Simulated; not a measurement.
C2H8BNS: several calculations on one system

## 1. Relaxation

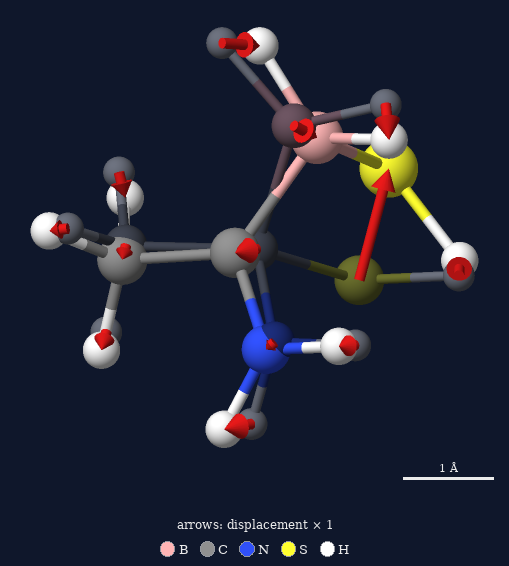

This is a relaxation of C₂H₈BNS. The starting structure is drawn faded, the final one solid; red arrows show the displacements, at their true length. The two geometries are superimposed by the best rigid fit.

A ball-and-stick model, seen at a tilt.

The run was meant to prepare an end point of a later path (torsion) calculation, from a guessed geometry; whether the relaxed structure still is that end point isn't judged here.

Theory: RKS r2SCANh-D4/def2-SVP. Settings: no spin polarisation; force threshold 0.015 eV/Å; at most 40 steps.

### What happened in the run?

The energy falls by 33.0 kcal/mol in 18 accepted moves (19 points after the start). The largest force component goes from 3.2 to 0.0058 eV/Å. The line search rejected the trial step at point 11 of the run, counted from 0. The largest move after the best rigid fit is that of the S atom, 1.29 Å. Largest moves by element: S 1.29 Å, H 0.59 Å, B 0.42 Å, C 0.41 Å, N 0.13 Å. Among the contacts that change: B–S 2.796 → 1.953 Å, C–S 1.845 → 2.597 Å, N–S 2.687 → 3.404 Å, C–S 2.776 → 3.284 Å. New bonds form: B–S (2.80 → 1.95 Å). Bonds break: C–S (1.85 → 2.60 Å). Bond angles that change, for instance: C–N–H 108.4° → 123.1°, B–C–N 107.0° → 120.1°, C–B–H 125.1° → 112.8°. The run took 80 s on 2 threads of Intel(R) Xeon(R) 6975P-C (Granite Rapids), on a shared host, peak memory 0.32 GiB.

## 2. Relaxation

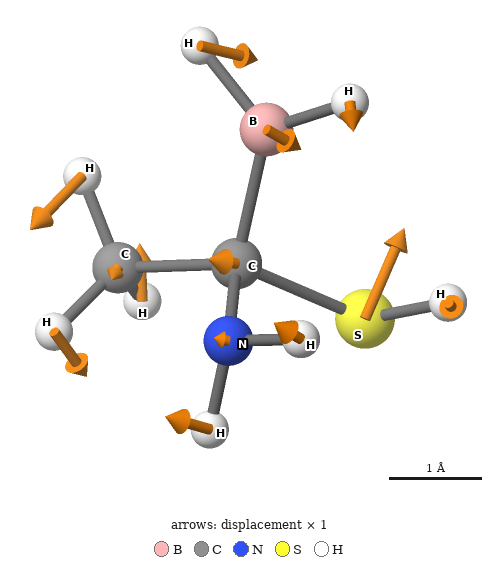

This is a relaxation of C$_{2}$H$_{8}$BNS. The starting structure is drawn; orange arrows show the displacements, at their true length. The two geometries are superimposed by the best rigid fit.

A ball-and-stick model, seen at a tilt.

The run was meant to prepare an end point of a later path (torsion) calculation, from a guessed geometry; whether the relaxed structure still is that end point isn't judged here.

Theory: RKS r2SCANh-D4/def2-SVP. Settings: no spin polarisation; force threshold 0.015 eV/Å; at most 40 steps.

Describe the change and its energy.

Answer. Over 22 accepted moves (26 points after the start) the energy falls by 1.617 eV. The largest force component goes from 3.1 to 0.012 eV/Å. The line search rejected the trial steps at points 10, 16, 17, 21 of the run, counted from 0. The largest move after the best rigid fit is that of the S atom, 1.10 Å. By element the largest moves are S 1.10 Å, H 0.97 Å, B 0.54 Å, C 0.41 Å, N 0.17 Å. Some distances before and after: B–S 2.796 → 1.952 Å, C–S 1.845 → 2.602 Å, N–S 2.687 → 3.408 Å, C–S 2.776 → 3.290 Å. New bonds form: B–S (2.80 → 1.95 Å). Bonds break: C–S (1.85 → 2.60 Å). Bond angles that change, for instance: C–N–H 108.4° → 123.2°, B–C–N 107.0° → 120.0°, C–B–H 125.1° → 112.7°.

## 3. Path

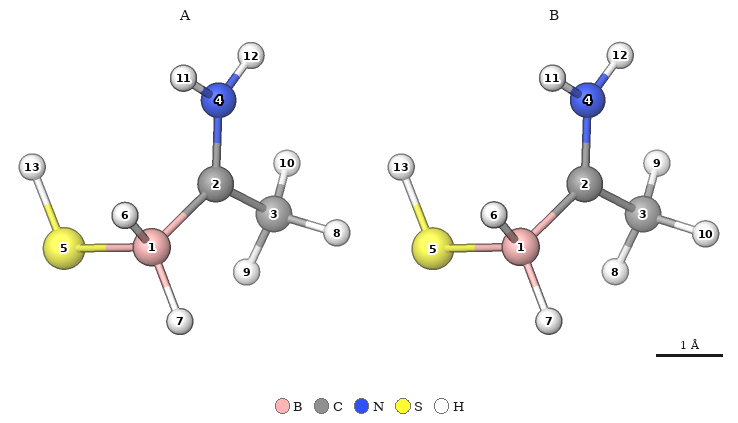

The two relaxed end points of a path for C2H8BNS. Style: ball-and-stick. Shown at a tilt.

Theory: RKS r2SCANh-D4/def2-SVP.

The input:
```yaml
crystal:
  periodic: [false, false, false]
  atoms:
    - { symbol: B, position_ang: [0.547866, 1.069956, 0.76295] }
    - { symbol: C, position_ang: [-0.175762, -0.214171, 0.186718] }
    - { symbol: C, position_ang: [-1.402868, -0.153564, -0.65338] }
    - { symbol: "N", position_ang: [0.311338, -1.412449, 0.431319] }
    - { symbol: S, position_ang: [1.418772, 1.504071, -0.930075] }
    - { symbol: H, position_ang: [1.335745, 0.807871, 1.658763] }
    - { symbol: H, position_ang: [-0.229808, 1.979216, 0.985646] }
    - { symbol: H, position_ang: [-2.268715, -0.207696, 0.027864] }
    - { symbol: H, position_ang: [-1.456339, 0.801938, -1.18363] }
    - { symbol: H, position_ang: [-1.483791, -0.980575, -1.375408] }
    - { symbol: H, position_ang: [1.103178, -1.500786, 1.059858] }
    - { symbol: H, position_ang: [-0.025157, -2.252264, -0.029282] }
    - { symbol: H, position_ang: [2.346041, 0.523851, -0.926544] }
basis:
  gaussian: { orbitals: def2-SVP }
hamiltonian:
  xc: r2scanh
  dispersion: d4
neb:
  order_check: false
  images: 5
  f_tol: 0.05
  max_iterations: 60
  initial_path: idpp
  final_atoms:
    - { symbol: B, position_ang: [0.49922419, 1.01448281, 0.8640364] }
    - { symbol: C, position_ang: [-0.16407745, -0.24149458, 0.16456866] }
    - { symbol: C, position_ang: [-1.39949576, -0.16040433, -0.66129986] }
    - { symbol: "N", position_ang: [0.38631829, -1.43062049, 0.28657499] }
    - { symbol: S, position_ang: [1.33532441, 1.6656603, -0.77540682] }
    - { symbol: H, position_ang: [1.30537399, 0.70226273, 1.72715322] }
    - { symbol: H, position_ang: [-0.32235984, 1.85445091, 1.18125134] }
    - { symbol: H, position_ang: [-1.49792775, 0.83574823, -1.10339088] }
    - { symbol: H, position_ang: [-1.45015704, -0.92255205, -1.45421254] }
    - { symbol: H, position_ang: [-2.25672627, -0.31182726, 0.0162202] }
    - { symbol: H, position_ang: [1.1865403, -1.539114, 0.90138862] }
    - { symbol: H, position_ang: [0.08995328, -2.23821391, -0.25268612] }
    - { symbol: H, position_ang: [2.30850965, 0.73701962, -0.8793982] }
```

Launched with:
```bash
dft run input.yaml --threads 2 --pin off --max-ram 3072MiB --backend cpu --events-out ev --progress --plain --runs-dir out
```

What barrier does the band find between them, and by what path?

The two ends have the same energy, and the highest point, image 3, lies 4.79 kJ/mol above the start. The motion is a rotation about the C2–C3 bond by about 120°. No bond forms or breaks between the ends. Among the angles between lasting bonds that change up to the highest image: C2–B1–S5 93.9° → 98.4°, C2–C3–H8 107.3° → 110.2°. The band converged in 8 iterations. The largest component of the band force went from 0.67 to 0.038 eV/Å. The climbing image converged on the top of the path. Its vibrational analysis gives one imaginary mode (149i cm⁻¹), as a transition state must have.

Energies of the converged images:

```
image  path (Å)  E (kJ/mol)
    0      0.00        0.00
    1      0.67        0.96
    2      1.34        3.15
    3      2.00        4.79
    4      2.57        3.36
    5      3.13        0.91
    6      3.69        0.00
```

The geometry at the top of the path:

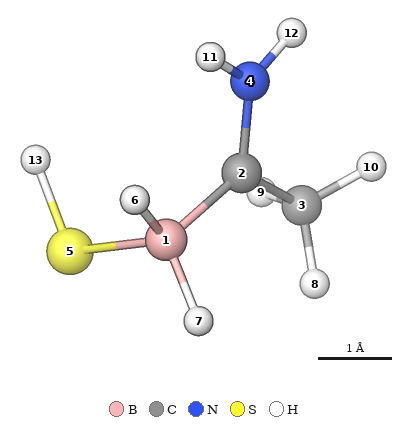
